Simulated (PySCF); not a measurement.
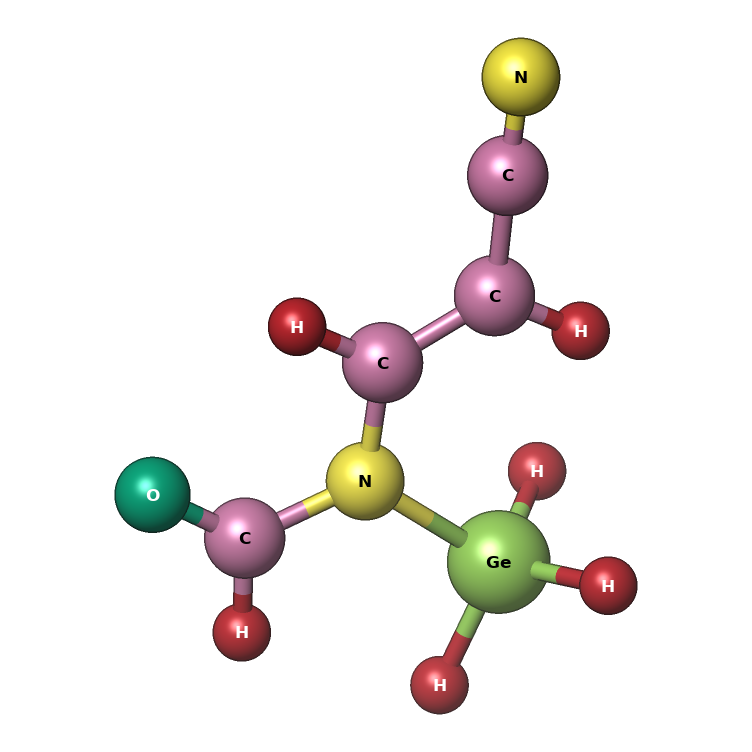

A ball-and-stick model of a molecule. Every bond is drawn as one stick, whatever its order.

The computed structure is the end point of a GFN2-xTB optimisation. No frequency run is at hand to confirm it as a minimum.

What does the picture show?

Formula C₄H₆GeN₂O. Its SMILES string is `N#C/C=C/[N]([GeH3])C=O`. Among its groups: amide, nitrile, alkene. This geometry has Cs symmetry. Coordination: 1 C linear; 3 C trigonal planar; 1 N trigonal planar; 1 Ge tetrahedral.

The parts below concern this one geometry. Atoms keep their numbers from picture to picture.

Shape

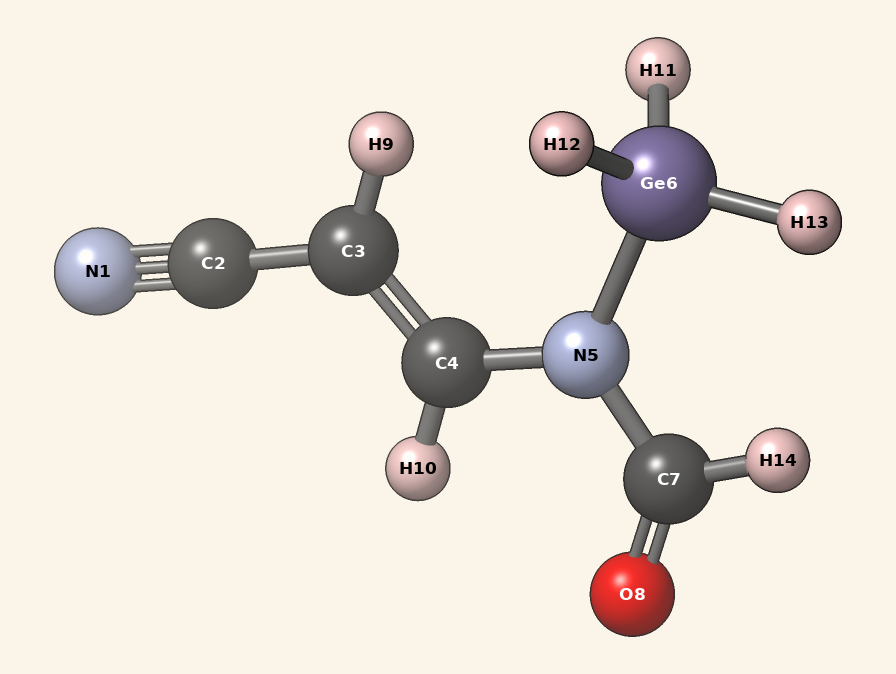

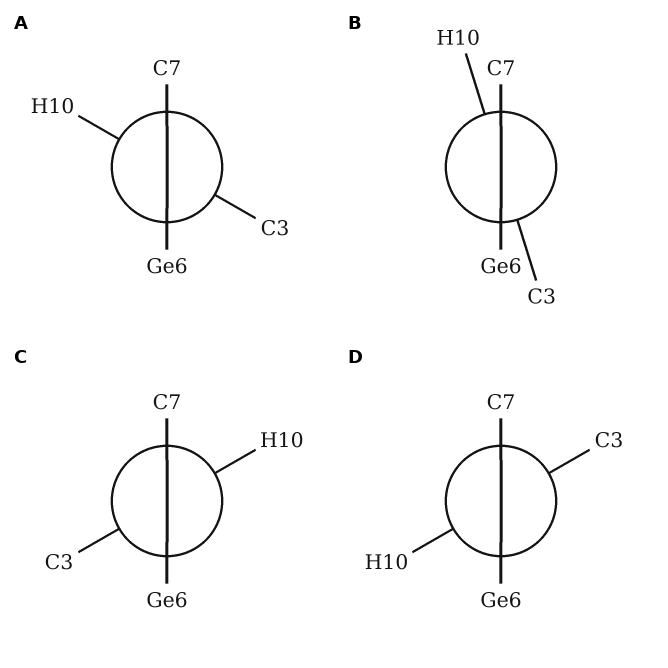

Distant atoms are faded towards the background colour. Bonds that would overlap in a projection are set slightly apart. No frequency run is at hand to confirm it as a minimum.

Question: Which Newman projection shows the view along N5–C4, with N5 in front?

Answer: B. The torsion angle Ge6–N5–C4–C3 is 0°, synperiplanar (eclipsed).

Spin–spin coupling

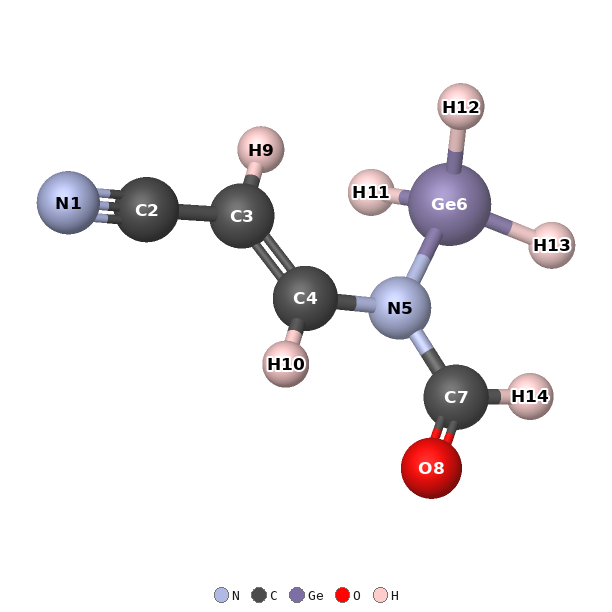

No frequency run is at hand to confirm it as a minimum. Level of theory: B3LYP/pcJ-1 (pcSseg-1 on Ge) indirect spin-spin coupling, non-relativistic, gas phase (PySCF 2.14.0). Isotopes: 13C, 1H, 15N, 17O.

Give the spin–spin coupling constants of these pairs, with the number of bonds between them: N1/C2, N5/C7, N5/H13, N5/H14, N5/H12, N5/H10, N5/H11, N5/O8, N1/C4, N1/H9, C2/N5, N5/H9.

```csv
pair,bonds apart,J (Hz)
"N1, C2",1,−22.9
"N5, C7",1,−7.9
"N5, H13",2,−3.7
"N5, H14",2,−22.1
"N5, H12",2,−4.5
"N5, H10",2,−2.0
"N5, H11",2,−4.5
"N5, O8",2,−2.2
"N1, C4",3,−1.7
"N1, H9",3,−1.5
"C2, N5",3,−3.6
"N5, H9",3,−2.5
```

Electronic properties

No frequency run is at hand to confirm it as a minimum. Method: B3LYP/pcJ-1 (pcSseg-1 on Ge), gas phase (PySCF 2.14.0).

What does the calculation give?

- dipole moment: 6.88 D
- HOMO energy (Kohn–Sham orbital): −7.20 eV
- LUMO energy (Kohn–Sham orbital): −1.85 eV
- HOMO–LUMO gap: 5.35 eV

Quadrupole coupling

No frequency run is at hand to confirm it as a minimum. Electric field gradients from the ground-state density, B3LYP/pcJ-1 (pcSseg-1 on Ge) (PySCF 2.14.0), non-relativistic apart from any core potentials.

Give the largest field-gradient component, the quadrupole coupling constant and the asymmetry for 14N at N1 (Q = 20.44 mb), 14N at N5 (Q = 20.44 mb), 73Ge at Ge6 (Q = −196 mb), 17O at O8 (Q = −25.6 mb), 2H at H9 (Q = 2.86 mb), 2H at H10 (Q = 2.86 mb), 2H at H11 (Q = 2.86 mb), 2H at H13 (Q = 2.86 mb).

```
atom  V_zz (a.u.)  e²qQ/h (MHz)     η
  N1       −0.952         −4.57  0.21
  N5       −0.602         −2.89  0.40
 Ge6        1.738         −80.1  0.03
  O8       −1.635          9.83  0.24
  H9        0.304         0.204  0.16
 H10        0.289         0.194  0.08
 H11        0.157         0.106  0.02
 H13        0.161         0.108  0.06
```

The geometry is semi-empirical. Around Ge such bond lengths and angles can be off by a tenth of an ångström or more and by several degrees, and values that hang on the shape move with them.

Run time: the PySCF run behind this (14 atoms in its input) needed 4.6 min (wall time) on one thread of Intel Xeon at 2.5 GHz, with a peak memory of 1.4 GiB. The host was shared with other jobs.
